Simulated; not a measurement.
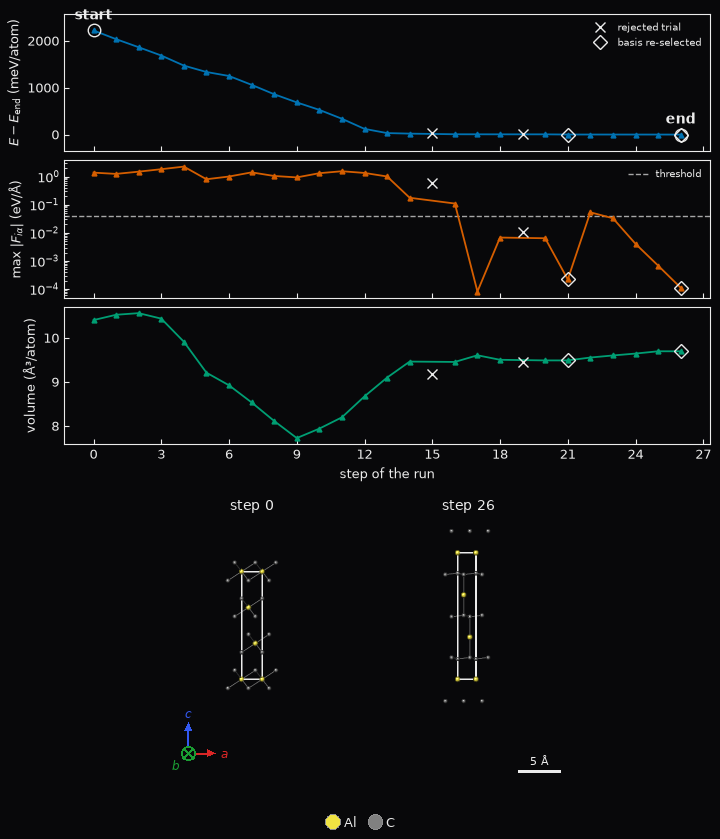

First and last geometry of a relaxation of crystalline AlC$_{2}$ (built on the cadmium chloride_166 type) (coarse preliminary run), with the history of the run. A ball-and-stick model of the conventional cell (3 times the calculation's cell), seen along the b axis. Lengths and directions refer to the drawn axes.

Case: cadmium chloride type (R-3m, No. 166).

Computed with DFT PBE, scalar-relativistic, plane waves, PAW.

The input:
```yaml
crystal:
  lattice:
    - [1.4395991631, 0.8311529644, 4.3479577407]
    - [-1.4395991631, 0.8311529644, 4.3479577407]
    - [0.0, -1.6623059287, 4.3479577407]
  atoms:
    - { symbol: Al, position: [0.0, 0.0, 0.0] }
    - { symbol: C, position: [0.75, 0.75, 0.75] }
    - { symbol: C, position: [0.25, 0.25, 0.25] }
basis:
  ecutwfc: 420
kpoints:
  mp_grid: { grid: [6, 6, 6] }
hamiltonian:
  xc: pbe
scf:
  occupations: { method: gaussian, width: 0.1 }
  lower_state_search: "off"
output:
  forces: true
  stress: true
  eigenvalues: true
relax:
  adjacent_minimum: "off"
  f_tol: 0.04
  max_steps: 70
  cell: { stress_tol: 0.4 }
```

Command:
```bash
dft run input.yaml --threads 1 --pin off --max-ram 2560MiB --backend cpu --events-out ev --progress --plain --runs-dir out
```

Q: Read the history and describe the run.

A: It converged. Over 22 accepted moves (26 points after the start) the energy falls by 2221 meV per atom. Largest force component: 1.4 eV/Å at the start, 0.00011 eV/Å at the end. Pressure: 18.64 GPa at the start and 0.09 GPa at the end. The line search rejected the trial steps at points 15, 19 of the run, counted from 0. The SCF was repeated twice at an unchanged geometry on a basis and grid sized afresh for the cell, which shifted the energy by 3.9 meV per atom at most. The largest moves relative to the cell, 1.36 Å, are those of C2 and C3. C2 goes along +c. Al stays in place. The volume changes by −6.8 %, with a = b 2.879 → 2.565 Å (−10.9 %), c 13.044 → 15.317 Å (+17.4 %). Near-neighbour distances that change, for instance: C2–C3 2.737 → 1.490 Å, Al1–C2 1.986 → 3.023 Å, Al1–C2 (another image) 3.261 → 2.470 Å, Al1–Al1 2.879 → 2.565 Å. New near contacts form: C2–C3 (2.74 → 1.49 Å). Near contacts open: Al1–C2 (1.99 → 3.02 Å), Al1–C3 (1.99 → 3.02 Å). The space group stays R-3m (No. 166). Cost: 29 s on 1 thread of Arm Neoverse V1, on a shared host, peak memory 0.27 GiB.

| step | E − E(0), meV/atom | largest force component, eV/Å | pressure, GPa | volume, Å³/atom | note |
| --- | --- | --- | --- | --- | --- |
| 0 | 0.00 | 1.3810 | 18.64 | 10.405 |  |
| 1 | -185.35 | 1.2454 | 8.17 | 10.526 |  |
| 2 | -357.78 | 1.4973 | 0.01 | 10.563 |  |
| 3 | -534.39 | 1.8302 | -6.47 | 10.438 |  |
| 4 | -749.22 | 2.2633 | -8.44 | 9.913 |  |
| 5 | -886.09 | 0.8044 | -1.67 | 9.211 |  |
| 6 | -970.98 | 1.0055 | -1.66 | 8.924 |  |
| 7 | -1159.77 | 1.4121 | -4.95 | 8.535 |  |
| 8 | -1360.85 | 1.0508 | -2.40 | 8.113 |  |
| 9 | -1534.58 | 0.9355 | 11.19 | 7.725 |  |
| 10 | -1694.18 | 1.3190 | 15.02 | 7.940 |  |
| 11 | -1883.83 | 1.5497 | 19.28 | 8.197 |  |
| 12 | -2099.86 | 1.3463 | 12.70 | 8.673 |  |
| 13 | -2189.43 | 1.0075 | 5.21 | 9.099 |  |
| 14 | -2200.96 | 0.1765 | -4.33 | 9.463 |  |
| 15 | -2189.77 | 0.6133 | 13.03 | 9.188 | rejected |
| 16 | -2214.52 | 0.1102 | -0.72 | 9.454 |  |
| 17 | -2215.27 | 0.0001 | -1.26 | 9.606 |  |
| 18 | -2216.07 | 0.0068 | 0.26 | 9.503 |  |
| 19 | -2216.10 | 0.0109 | 0.47 | 9.446 | rejected |
| 20 | -2216.20 | 0.0064 | 0.17 | 9.489 |  |
| 21 | -2220.05 | 0.0002 | 0.52 | 9.489 | same geometry, new basis |
| 22 | -2220.16 | 0.0537 | 0.10 | 9.554 |  |
| 23 | -2220.30 | 0.0330 | -0.11 | 9.602 |  |
| 24 | -2220.57 | 0.0041 | -0.08 | 9.645 |  |
| 25 | -2220.72 | 0.0007 | -0.01 | 9.697 |  |
| 26 | -2221.48 | 0.0001 | 0.09 | 9.697 | same geometry, new basis |
